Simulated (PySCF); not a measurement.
C$_{6}$H$_{9}$NO$_{2}$ (SMILES CO[C@H](C)[C]1C=NO[CH+]1) (charge +1, doublet)

The calculation's input:

```
{"job": {"kind": "epr", "basis": "pcH-1"}, "charge": 1, "multiplicity": 2}
C     -2.193626    -1.375115     0.109350
O     -0.932246    -0.971360    -0.317336
C     -0.347310     0.146849     0.248469
C     -0.788182     1.431217    -0.528319
C      1.136006     0.058824     0.131938
C      2.106009     0.610846     1.017683
N      3.279995     0.235456     0.626557
O      3.177800    -0.470528    -0.500900
C      1.905121    -0.615694    -0.801994
H     -2.251736    -2.458995    -0.026270
H     -2.407242    -1.097429     1.145270
H     -2.966717    -0.934921    -0.541898
H     -0.648890     0.280573     1.299269
H     -1.866021     1.535681    -0.426276
H     -0.528701     1.331524    -1.578658
H     -0.292377     2.300197    -0.107463
H      1.969132     1.196569     1.903969
H      1.640228    -1.197377    -1.665046
```

Run with:

```sh
OMP_NUM_THREADS=1 python probes_run.py task.json out
```

Geometry: GFN2-xTB.

The calculation used UKS B3LYP, pcH-1 on C H N O, non-relativistic, mean-field spin-orbit, GIAO (PySCF).

Q: What can the converged electron density, electron localisation function and spin density tell about the bonding?

A: C–N (1.29 Å): the density is about 2.7 e/Å³ at the midpoint; the ELF peaks at about 0.90 between the atoms; localised, covalent bonding.
C–O (1.32 Å): the density is about 2.6 e/Å³ at the midpoint; the ELF peaks at about 0.90 between the atoms, as expected for a polar covalent bond.
N–O (1.33 Å): ρ at the midpoint is about 2.6 e/Å³; the ELF peaks at about 0.85 between the atoms, as expected for a covalent bond.
C–C (1.39 Å): ρ is about 2.2 e/Å³ halfway; the ELF peaks at about 0.95 between the atoms; a covalent bond.
The unpaired spin (1 electron) lies mostly on O2 (about 0.2), C9 (about 0.2), C5 (about 0.2), N7 (about 0.1) and C4 (about 0.1), in electrons by Hirshfeld's partition.

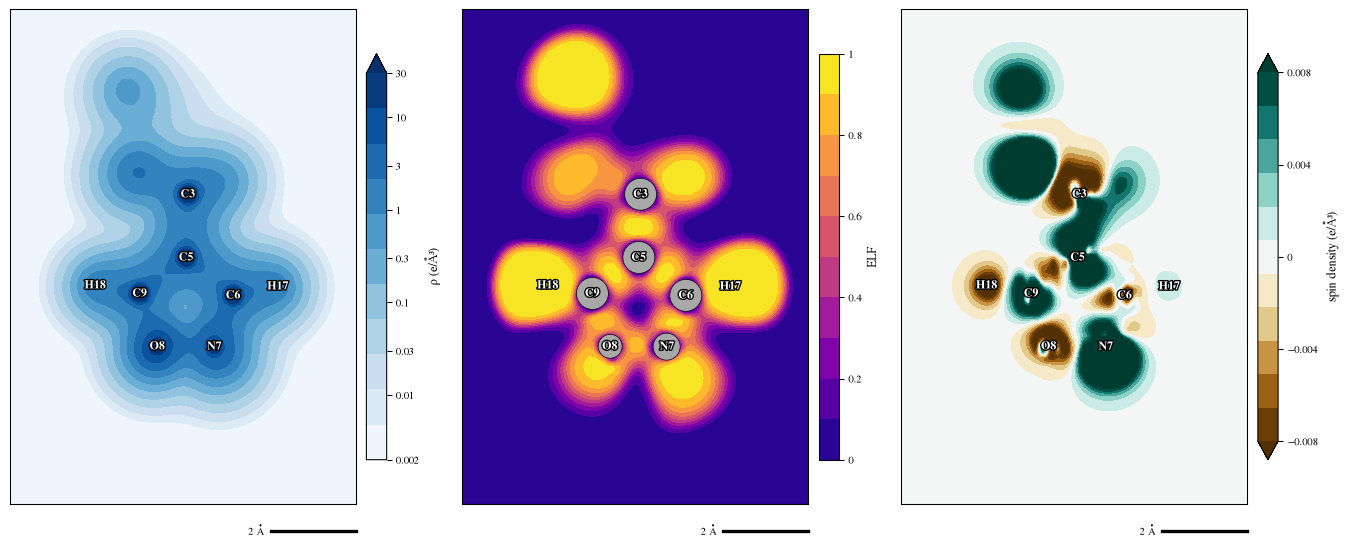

Computed electron density, electron localisation function and spin density on the plane of atoms C3, C5 and C9, in this order. Grey discs cover the atomic cores in the ELF map. 

Time and hardware: the PySCF run behind this (18 atoms in its input) took 2.4 min of wall time on one thread of Arm Neoverse V1, with a peak memory of 0.95 GiB. The host was shared with other jobs, which can slow a run.
